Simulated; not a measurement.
**BSiH5 (charge +1): single-point calculation**

- system: BSiH5, charge +1, multiplicity 2
- method: MP2/def2-TZVPP, UHF

The geometry was optimised with r2SCAN/def2-SVP.

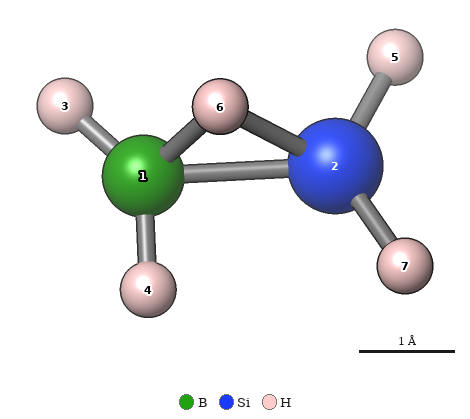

Figure 1. The structure (ball-and-stick view, seen at a tilt; atoms are numbered from 1 in the order of the input). Bond lengths as drawn: B–H 1.19 to 1.38 Å, B–Si 2.02 Å and H–Si 1.48 to 1.64 Å.

## Input
```yaml
crystal:
  periodic: [false, false, false]
  atoms:
    - {symbol: B, position_ang: [-0.235996, -0.960686, 0.423194]}
    - {symbol: Si, position_ang: [0.274122, 0.737956, -0.553892]}
    - {symbol: H, position_ang: [-1.251998, -1.583660, 0.400166]}
    - {symbol: H, position_ang: [0.931347, -1.249755, 0.568579]}
    - {symbol: H, position_ang: [-0.716299, 1.368316, -1.457717]}
    - {symbol: H, position_ang: [-0.541634, 0.323521, 0.809204]}
    - {symbol: H, position_ang: [1.601658, 1.296408, -0.235334]}
basis:
  gaussian:
    orbitals: def2-TZVPP
magnetization:
  spin_polarized: true
  initial_magnetization: 1
correlation:
  method: mp2
  frozen_orbitals: {B: 1, H: 0, Si: 5}
total_charge: 1
```

Machine: 1 thread of Arm Neoverse V2, 112 GiB of memory available, shared host.

Launch command:
```bash
dft run in.yaml --threads 1 --pin off --max-ram 3480MiB --events-out events.jsonl --progress --plain --runs-dir runs
```

## What the program printed
```
Functional definition: HF
  name "HF"
  exchange = exact_x
  correlation = 0
806 factors; integrals over basis functions are off by at most 1.1e-3 eV
mean field evaluation 1: about -8601.7347 eV, gradient 1.3e1 eV
mean field evaluation 2: about -8601.7368 eV, gradient 1.3e1 eV
mean field evaluation 4: about -8603.4109 eV, gradient 1.5e0 eV
mean field evaluation 8: about -8603.4518 eV, gradient 4.0e-3 eV
mean field -8603.45175141 eV, -316.1710202352 hartree, gradient 7.4e-6 eV, S^2 0.758812; 0 other end points of the search recorded, 0 dependent functions left out
6 core orbitals not correlated: weight in the atoms' cores, before any rotation towards them, 1.000 or more for the frozen orbitals, at most 0.000 for the correlated occupied ones
reference -8603.45175141 eV, -316.1710202352 hartree; 6, 5 occupied and 131, 132 virtual orbitals, 806 factors
second order -5.81257320 eV of doubles, -0.00000000 eV of singles
Total energy: -8609.26432460 eV, -316.3846283603 hartree
```

## Key numbers

```tsv
quantity	value
outcome	converged
total energy	−316.384628 hartree
SCF energy	−316.171020 hartree
MP2 energy	−316.384628 hartree
correlation energy	−0.213608 hartree
basis functions	143
⟨S²⟩	0.759
SCF solution under orbital rotations	stable
wall time	1.9 s
peak memory	0.2 GiB
```
